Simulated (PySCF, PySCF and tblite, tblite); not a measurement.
# C8H14: conformers and averaged spectra, part 3 of 3

PySCF and tblite. Atoms count from 0.

## Step 10: Shieldings, conformer 6: B3LYP/pcSseg-1 in dichloromethane

The job: settings as JSON, then the geometry in Å.

```
{"job": {"xc": "B3LYP", "basis": "pcSseg-1", "solvent": "dichloromethane", "kind": "nmr", "pop": false}, "charge": 0, "multiplicity": 1}
C      2.461357    -0.393797    -0.267391
C      1.718023     0.562846     0.659742
C      0.197203     0.603445     0.473790
C     -0.261482     1.001159    -0.941795
C     -1.615044     0.310129    -1.166547
C     -1.580371    -0.918168    -0.274251
C     -1.911411    -0.697076     1.170594
C     -0.479803    -0.737043     0.728393
H      2.446537    -0.042175    -1.295605
H      3.501554    -0.471167     0.041516
H      2.021925    -1.387206    -0.239257
H      1.918163     0.275048     1.695184
H      2.113784     1.571643     0.518477
H     -0.191315     1.339421     1.188579
H     -0.326180     2.082773    -1.059602
H      0.452402     0.625571    -1.673692
H     -2.437635     0.969611    -0.880793
H     -1.752863     0.038730    -2.212925
H     -1.796102    -1.877391    -0.721919
H     -2.333795     0.254906     1.457503
H     -2.292121    -1.531428     1.742076
H      0.136764    -1.560444     1.057076
```

The log of the run:

```text
coarse grid: 17368 points
cycle   1  E = -313.0737875767  dE =  9.782e-01  |g| = 5.140e-01  |ddm| = 4.092e+00
cycle   2  E = -313.0405292006  dE =  3.326e-02  |g| = 6.377e-01  |ddm| = 1.103e+00
cycle   3  E = -313.1478843191  dE = -1.074e-01  |g| = 4.998e-02  |ddm| = 6.719e-01
cycle   4  E = -313.1482904616  dE = -4.061e-04  |g| = 2.352e-02  |ddm| = 7.149e-02
cycle   5  E = -313.1484111247  dE = -1.207e-04  |g| = 6.842e-03  |ddm| = 2.519e-02
cycle   6  E = -313.1484223476  dE = -1.122e-05  |g| = 5.505e-04  |ddm| = 5.831e-03
cycle   7  E = -313.1484224052  dE = -5.764e-08  |g| = 2.305e-04  |ddm| = 6.098e-04
final grid: 164872 points
cycle   8  E = -313.2173505224  dE = -7.330e-05  |g| = 7.732e-03  |ddm| = 4.248e-02
cycle   9  E = -313.2173417220  dE =  8.800e-06  |g| = 9.756e-03  |ddm| = 1.635e-02
cycle  10  E = -313.2173662531  dE = -2.453e-05  |g| = 5.203e-04  |ddm| = 9.477e-03
cycle  11  E = -313.2173662984  dE = -4.526e-08  |g| = 2.727e-04  |ddm| = 7.736e-04
cycle  12  E = -313.2173663156  dE = -1.723e-08  |g| = 4.569e-05  |ddm| = 2.515e-04
cycle  13  E = -313.2173663161  dE = -4.790e-10  |g| = 5.741e-06  |ddm| = 4.657e-05
converged SCF energy = -313.2173663161

GIAO shielding tensors (ppm)
atom      isotropic    diamagn.    paramagn.     s11        s22        s33       span
  0 C      173.170     246.978     -73.808    164.799    172.403    182.308     17.510
  1 C      153.243     244.570     -91.328    144.467    150.384    164.877     20.409
  2 C      131.735     245.774    -114.038    114.778    126.519    153.909     39.130
  3 C      143.609     247.293    -103.684     96.963    161.807    172.057     75.094
  4 C      146.223     247.509    -101.286    121.042    145.844    171.784     50.742
  5 C      157.429     252.928     -95.499    106.731    156.518    209.039    102.308
  6 C      157.767     254.985     -97.218    133.798    147.462    192.042     58.244
  7 C      154.056     247.652     -93.596    103.316    150.867    207.984    104.668
  8 H       30.612      30.874      -0.263     25.550     30.067     36.217     10.667
  9 H       30.853      27.764       3.090     26.131     27.968     38.461     12.331
 10 H       30.815      31.834      -1.019     25.806     31.492     35.146      9.340
 11 H       29.974      30.675      -0.700     24.621     29.142     36.160     11.539
 12 H       30.250      30.206       0.044     25.215     28.903     36.633     11.417
 13 H       29.870      32.803      -2.932     25.495     29.317     34.799      9.304
 14 H       30.350      31.156      -0.806     25.115     28.092     37.843     12.728
 15 H       29.729      33.162      -3.433     23.916     30.968     34.302     10.386
 16 H       30.418      29.984       0.434     25.273     28.731     37.251     11.978
 17 H       29.696      30.229      -0.533     25.110     27.484     36.494     11.384
 18 H       30.370      32.180      -1.810     24.191     26.968     39.952     15.760
 19 H       31.992      32.795      -0.803     26.093     31.327     38.556     12.464
 20 H       30.833      31.202      -0.370     25.164     26.324     41.010     15.846
 21 H       30.671      33.218      -2.547     23.746     29.607     38.660     14.914
```

Wall time 29 s (1 thread of INTEL XEON PLATINUM 8581C at 2.30GHz, shared host); peak memory 1.2 GiB.

This run: HOMO -7.28 eV, LUMO 1.32 eV; dipole 0.26 D.

## Step 11: Boltzmann average: properties at B3LYP/pcSseg-1 in dichloromethane

The job: settings as JSON, then the geometry in Å.

```
{"job": {"study": "conf", "smiles": "CC[C@H]1CC[C@@H]2C[C@@H]21", "search": {"seed": 3507, "n_embed": 90, "ff_keep": 18, "window": 3.0, "nmax": 10, "temps": [220, 260, 298.15, 340, 380], "t_ref": 298.15, "order": 0.0005}, "level": {"nmr": {"xc": "B3LYP", "basis": "pcSseg-1", "solvent": "dichloromethane"}}, "kind": "conf"}, "charge": 0, "multiplicity": 1}
C     -2.778625    -0.273523    -0.233480
C     -1.437293    -0.832129     0.226503
C     -0.244527    -0.175444    -0.478055
C      0.036713     1.247268     0.040446
C      1.070053     1.102085     1.167302
C      1.829464    -0.162636     0.835289
C      2.329286    -0.294309    -0.572131
C      1.033091    -0.935390    -0.171927
H     -2.851288     0.792605    -0.032817
H     -2.907408    -0.427518    -1.302962
H     -3.594381    -0.772410     0.284979
H     -1.331907    -0.700571     1.304990
H     -1.418123    -1.905403     0.021253
H     -0.445404    -0.160317    -1.554905
H      0.444263     1.860781    -0.763089
H     -0.870114     1.734600     0.393959
H      1.721217     1.975551     1.230449
H      0.574205     0.982649     2.132931
H      2.371520    -0.647511     1.634600
H      2.311307     0.569607    -1.217328
H      3.174468    -0.944242    -0.745511
H      0.973071    -2.014357    -0.146366
```

The log of the run:

```text
conformer  sym    E(xTB)   E(DFT)   G(298.15 K)  weight  dipole/D
    1     C1      0.000    0.000    0.000   0.4820    0.241
    2     C1      0.108    0.142    0.131   0.3867    0.248
    3     C1      0.373    0.458    0.820   0.1207    0.218
    4     C1      1.516    2.856    2.690   0.0051    0.236
    5     C1      1.527    2.875    2.742   0.0047    0.222
    6     C1      2.903    4.075    3.923   0.0006    0.264

mean shielding (ppm) by class
class atoms           220 K      260 K   298.15 K      340 K      380 K
  0 C  0            167.009    167.087    167.149    167.203    167.246
  1 C  1            147.588    147.562    147.544    147.528    147.516
  2 C  2            133.418    133.453    133.471    133.472    133.458
  3 C  3            152.559    152.438     152.31    152.151     151.98
  4 C  4            151.649    151.569    151.493    151.407    151.322
  5 C  5            161.595    161.529    161.466    161.399    161.334
  6 C  6              173.5    173.424    173.324    173.183     173.02
  7 C  7            155.453    155.487    155.501    155.499    155.486
  8 H  8,9,10        30.766     30.767     30.767     30.768     30.769
  9 H  11            30.589     30.576     30.566     30.557     30.548
 10 H  12            30.421     30.421     30.419     30.418     30.416
 11 H  13            30.053     30.044     30.037     30.032     30.029
 12 H  14            30.424     30.416     30.409     30.401     30.393
 13 H  15             30.51     30.511      30.51     30.508     30.506
 14 H  16            30.099       30.1     30.101     30.104     30.107
 15 H  17            29.932     29.932     29.931      29.93     29.928
 16 H  18            30.541     30.539     30.537     30.534     30.532
 17 H  19            31.816     31.818     31.821     31.823     31.826
 18 H  20            31.436     31.432     31.427     31.421     31.414
 19 H  21            30.687     30.687     30.688     30.689     30.691
```

Run time: 2.9 min. Hardware: 1 thread of INTEL XEON PLATINUM 8581C at 2.30GHz, shared host. This counts the runs that the step sums up.

The search (ETKDG and KDG, MMFF94s, GFN2-xTB) embedded 90 structures, kept 6 distinct ones after the force field and 6 after xTB; 6 were carried on (window 3.0 kcal/mol at the search's own energies). Energies: B3LYP/pcSseg-1 in dichloromethane with D3(BJ).

Conformer by conformer (298 K):

```csv
no.,group,mirror pair,ΔE xTB,ΔE DFT,ΔG,weight (%),μ (D),C0–C1–C2–C3 (°),"A, B, C (GHz)"
1,C1,no,0.00,0.00,0.00,48.2,0.24,75,"4.11, 1.45, 1.28"
2,C1,no,0.11,0.14,0.13,38.7,0.25,171,"3.62, 1.56, 1.31"
3,C1,no,0.37,0.46,0.82,12.1,0.22,-58,"3.34, 1.72, 1.59"
4,C1,no,1.52,2.86,2.69,0.5,0.24,171,"3.67, 1.54, 1.21"
5,C1,no,1.53,2.88,2.74,0.5,0.22,64,"4.11, 1.42, 1.18"
6,C1,no,2.90,4.08,3.92,0.1,0.26,-59,"3.52, 1.58, 1.36"
```

Energies in kcal/mol. ΔG holds xTB vibrations and rotation, symmetry numbers and mirror pairs.

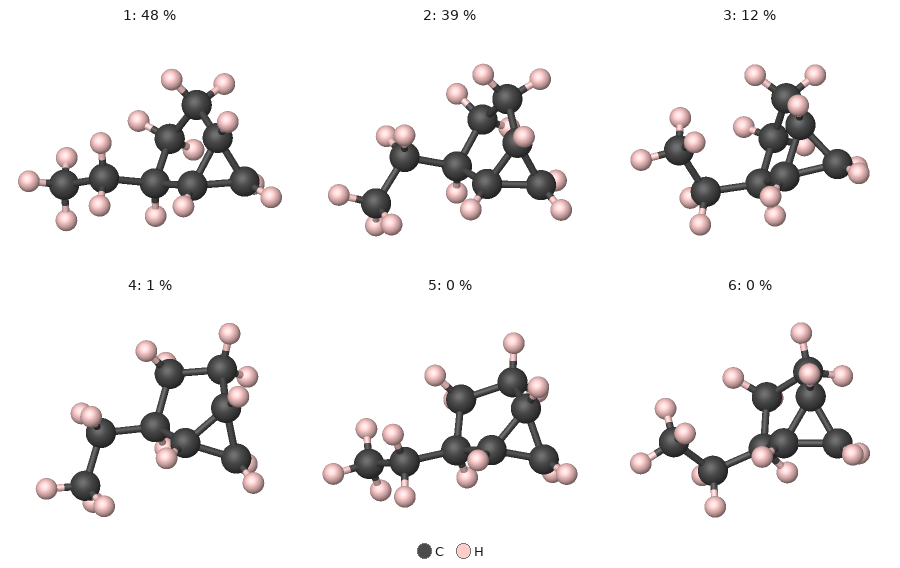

Conformers, most populated first.

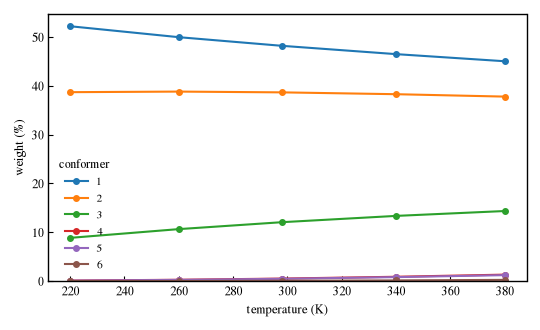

Weights against temperature.

Other ways of weighting, at the same temperature:

```csv
scheme,1,2,3,4,5,6,mean μ (D)
DFT free energy,48,39,12,1,0,0,0.24
"DFT energy, symmetry counted",44,35,20,0,0,0,0.24
DFT energy alone,44,35,20,0,0,0,0.24
"xTB energy, symmetry counted",40,33,21,3,3,0,0.24
xTB free energy,43,36,12,4,4,0,0.24
lowest conformer only,100,0,0,0,0,0,0.24
equal weights,17,17,17,17,17,17,0.24
conformers found from three starts alone,0,0,0,52,48,0,0.23
```

Shifts against references run at the same level (¹³C TMS 182.7, ¹H TMS 31.81 ppm of shielding), by class of atoms, at 298 K:

```csv
atoms,environment,no. 1,no. 2,no. 3,average
C2,sp3 CH in a ring,49.6,49.4,46.8,49.2
C1,sp3 CH2,34.4,36.1,35.4,35.2
C4,sp3 CH2 in a ring,30.6,31.0,34.0,31.2
C3,sp3 CH2 in a ring,27.6,33.4,30.6,30.4
C7,three-membered-ring carbon,29.0,25.0,27.1,27.2
C5,three-membered-ring carbon,20.9,20.7,24.0,21.2
C0,methyl carbon,16.0,16.2,11.5,15.5
C6,three-membered-ring carbon,9.1,9.0,10.5,9.4
H17,hydrogen on an sp3 CH2 in a ring,1.88,1.89,1.84,1.88
H13,hydrogen on an sp3 CH in a ring,1.71,1.72,2.26,1.77
H16,hydrogen on an sp3 CH2 in a ring,1.71,1.71,1.74,1.71
H14,hydrogen on an sp3 CH2 in a ring,1.24,1.54,1.57,1.40
H12,hydrogen on an sp3 CH2,1.45,1.28,1.47,1.39
H15,hydrogen on an sp3 CH2 in a ring,1.39,1.16,1.35,1.30
H18,hydrogen on a three-membered-ring carbon,1.27,1.25,1.36,1.27
H11,hydrogen on an sp3 CH2,1.06,1.33,1.68,1.25
H21,hydrogen on a three-membered-ring carbon,1.02,1.30,0.96,1.12
"H8, H9, H10",hydrogen on a methyl carbon,1.01,1.12,0.95,1.04
H20,hydrogen on a three-membered-ring carbon,0.35,0.38,0.45,0.38
H19,hydrogen on a three-membered-ring carbon,-0.01,0.03,-0.11,-0.01
```

Effective distances for nuclear Overhauser effects, ⟨r⁻⁶⟩^(−1/6) over all pairs of two classes (Å): H11···H12 1.76; H14···H15 1.76; H16···H17 1.77; H19···H20 1.81; H14···H19 2.32; H13···H14 2.34; H14···H16 2.37; H15···H17 2.38.

## Step 12: Results

This closing draws on all 3 parts.

```
                                               quantity                                                                        value
                                             conformers                          6; the first in weight is no. 1 (C1), 48 % at 298 K
                                root-mean-square dipole                                                                       0.24 D
averaged ¹³C shifts (B3LYP/pcSseg-1 in dichloromethane)                            49.2, 35.2, 31.2, 30.4, 27.2, 21.2, 15.5, 9.4 ppm
 averaged ¹H shifts (B3LYP/pcSseg-1 in dichloromethane)  1.88, 1.77, 1.71, 1.40, 1.39, 1.30, 1.27, 1.25, 1.12, 1.04, 0.38, -0.01 ppm
```

**Reading.** At 298 K conformer 1 holds 48 % of the ensemble (52 % at 220 K, 45 % at 380 K). Among conformers over 5 %, H11 differs by 0.61 ppm, while the average moves by 0.04 ppm from 220 to 380 K.

Hardware used for the timed runs behind this: one thread of Intel Xeon Platinum 8581C. The machines were shared with other jobs.
